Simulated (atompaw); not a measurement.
# K: pseudopotential generation

- system: potassium (K, Z = 19), core [Ne], reference valence 3s2 3p6 4s1 4p0, valence charge 9.
- method: PAW (atompaw) potential, PBE, scalar-relativistic, made with atompaw 4.2.0.5

**The input**
```
K 19
GGA-PBE scalarrelativistic loggrid 1500 logderivrange -5 5 251
4 4 0 0 0 0
4 0 1
4 1 0
0 0 0
c
c
v
v
c
v
v
2
2.50 2.25 1.80 2.15
n
n
y
0.05
y
1.05
n
custom polynom vanderbiltortho sinc
3 -0.5 troulliermartins
1.65
2.50
2.10
2.50
2.30
1.94
```

The lines that ask for output files, and the closing END, are left off the end of the input.

Hardware: 1 CPU thread, shared host.

Launched with:
```bash
atompaw < K.input > K.log
```

**Output**
```
 Completed calculations for K (AE)

 Exchange-correlation type: GGA, Perdew-Burke-Ernzerhof

 Radial integration grid is logarithmic
 r0 =   4.2633078E-04 h =   8.1002849E-03   n =      1500 rmax =   8.0000000E+01

 Scalar relativistic calculation

 AEatom converged in  33 iterations
   nz     =  19.00
   delta  =       4.954536812011E-17

 All Electron Orbital energies:
  n  l      occupancy      energy
  1  0      2.0000000E+00 -2.5888078E+02
  2  0      2.0000000E+00 -2.5974826E+01
  3  0      2.0000000E+00 -2.5976725E+00
  4  0      1.0000000E+00 -1.7044591E-01
  2  1      6.0000000E+00 -2.0588352E+01
  3  1      6.0000000E+00 -1.3827710E+00
  4  1      0.0000000E+00 -5.9135176E-02

 Total energy
   Total                    :    -1204.17354431417743

 ---
 Completed calculations for K (SC)

 Exchange-correlation type: GGA, Perdew-Burke-Ernzerhof

 Radial integration grid is logarithmic
 r0 =   4.2633078E-04 h =   8.1002849E-03   n =      1500 rmax =   8.0000000E+01

 Scalar relativistic calculation

 SCatom converged in   2 iterations
   nz     =  19.00
   delta  =       3.610638191422E-17

 Valence Electron Orbital energies:
  n  l      occupancy      energy
   3  0      2.0000000E+00 -2.5976725E+00
   4  0      1.0000000E+00 -1.7044591E-01
   3  1      6.0000000E+00 -1.3827710E+00
   4  1      0.0000000E+00 -5.9135176E-02

 Total energy
   Total                    :    -1204.17354431461854
   Valence                  :     -112.93452947579831

 PAW parameters:
       lmax =            2
         rc =    2.5169326583347162
        irc =         1073
   rc_shape =    2.2653254789617714
    rc_vloc =    1.8055451307188428
    rc_core =    2.1578392333716163
   Vloc: Norm-conserving Troullier-Martins with l= 3;e=  -5.0000E-01
   Projector type: polynomial pseudization + Vanderbilt ortho.
   Sinc^2 compensation charge shape zeroed at   2.2653E+00

 Number of basis functions     6
 No.   n  nodes  l      Energy         Cp coeff         Occ
  1    3    2    0   -0.2597672E+01  0.1023790E+01  0.2000000E+01
  2    4    3    0   -0.1704459E+00  0.4351358E+02  0.1000000E+01
  3    3    1    1   -0.1382771E+01  0.1132800E+01  0.6000000E+01
  4    4    2    1   -0.5913518E-01  0.1498451E+03  0.0000000E+00
  5  999    0    2    0.5000000E-01 -0.5723853E+01  0.0000000E+00
  6  999    1    2    0.1050000E+01 -0.4388203E-01  0.0000000E+00

 Eigenvalues of overlap operator (in the basis of projectors):
    1        1.06821765E-01
    2        5.82129187E-01
    3        1.17266278E+00
    4        2.35167779E+01
    5        2.32137287E+02
    6        6.34133303E+04

 Orbital leakage outside PAW augmentation regions
   orb  is_core?  %out_of_sphere
   1 0    T           0.00
   2 0    T           0.00
   3 0    F           1.91
   4 0    F          94.01
   2 1    T           0.00
   3 1    F           5.71
   4 1    F          98.30

 Summary of PAW energies
   Total valence energy     :   -112.93453174654671
   Smooth energy            :     -2.71933911236880
   One center               :   -110.21519263417791
   Smooth kinetic           :     15.68936699484096
   Vloc energy              :    -13.60738432368313
   Smooth exch-corr         :     -7.59740605290918
   One-center xc            :    -59.11200219954137
```

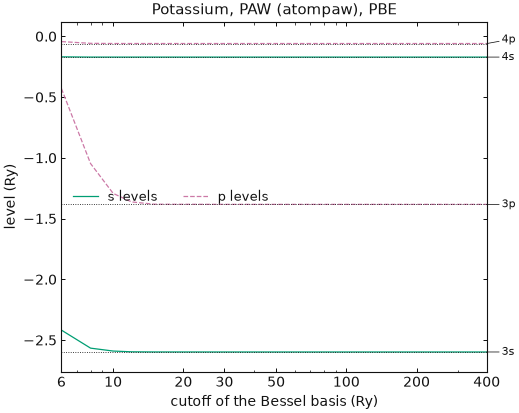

Fig. 1: The pseudo-atom Hamiltonian at the reference potential is diagonalised in spherical Bessel functions (20 bohr box) up to the cutoff. Curves: the lowest levels of each channel that holds a bound state. Dotted lines: the all-electron valence levels.

- Ghost states: no ghost state below the valence levels in the s, p, d, f channels. The curves of the valence states settle on the dotted lines.
- All-electron valence levels: 3s: -2.60 Ry; 4s: -0.17 Ry; 3p: -1.38 Ry; 4p: -0.06 Ry.

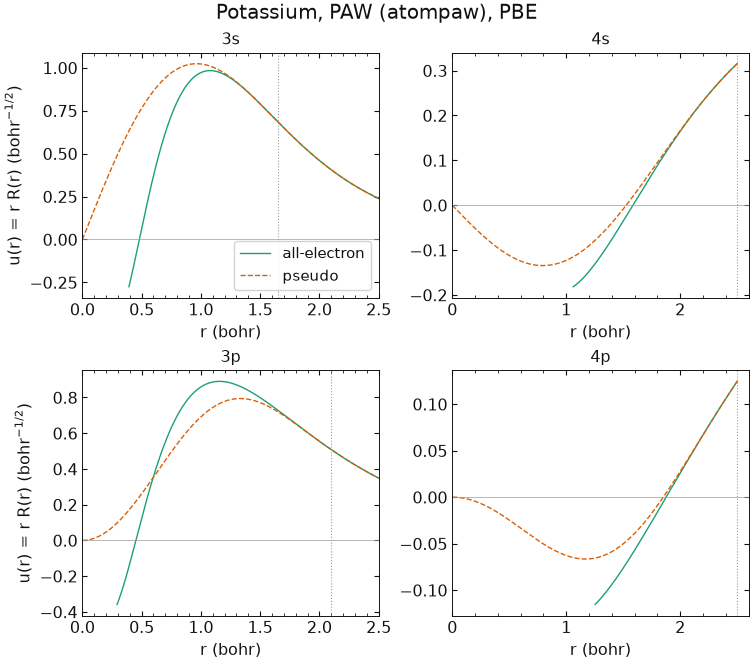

Fig. 2: All-electron valence functions (solid) with their pseudo partners (dashed). Dotted lines mark the matching radii. The innermost oscillations of some all-electron curves aren't drawn. Pseudo-waves: 3s has no node; 4s has a node at about 1.5 bohr; 3p has no node; 4p has a node at about 1.9 bohr. A node in 4s and 4p is allowed, since a lower shell of the same l is also in the valence.

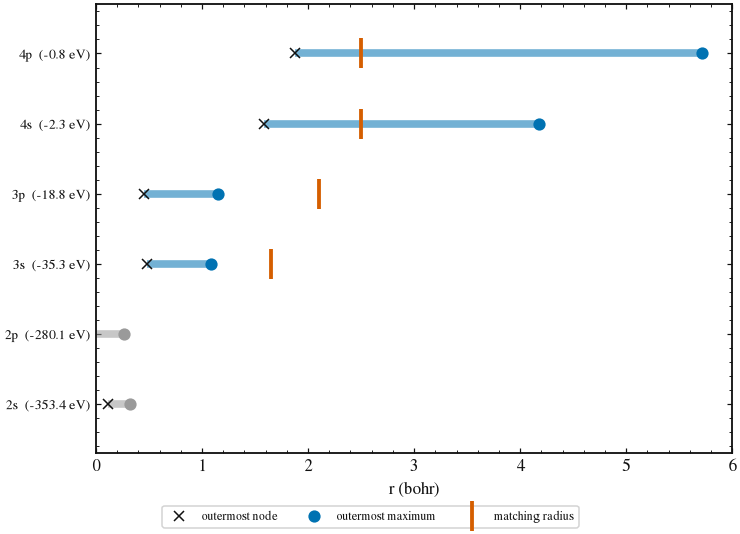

Fig. 3: Outer shells of the all-electron reference atom: each bar runs from the outermost node (or the nucleus) to the outermost maximum of u(r); the tick is the radius chosen for the pseudo-wave. Shells without a tick have no pseudo-wave of their own. Levels, nodes and maxima are from ld1.x, scalar-relativistic.

- Radii against the shells: 3s: 1.65 bohr, outside the maximum; 3p: 2.10 bohr, outside the maximum; 4s: 2.50 bohr, between node and maximum; 4p: 2.50 bohr, between node and maximum.

**Summary**

- outcome: generated
- cutoffs needed: 15 Ry and 30 Ry (the cutoffs, on a coarse ladder, from which the occupation-weighted sum of valence levels, in a spherical-Bessel basis at the reference potential, stays within 10 and 1 mRy of its value at 400 Ry); ghost states and empty shells don't enter this sum
- ghost test: no ghost state below the valence levels in the s, p, d, f channels (spherical-Bessel basis up to 400 Ry, 20 bohr box)
- lowest eigenvalue of the overlap operator S in a Bessel basis (separate test): 0.67 (s channel)
- overlap eigenvalues printed by atompaw (projector basis): 0.107, 0.582, 1.17, 23.5, 232, 6.34e+04
- share of each valence orbital outside the PAW sphere: 3s 2 %, 4s 94 %, 3p 6 %, 4p 98 %
- range over which the phases arctan(r u′/u) at the test radius agree within 0.05 rad (a looser test near the poles than one of phase shifts): s: up to about 3.1 Ry; p: up to about 1.1 Ry; d: up to about 2.7 Ry
- valence energy, all-electron and PAW: −112.9345 and −112.9345 Ry
- wall time: 3 s
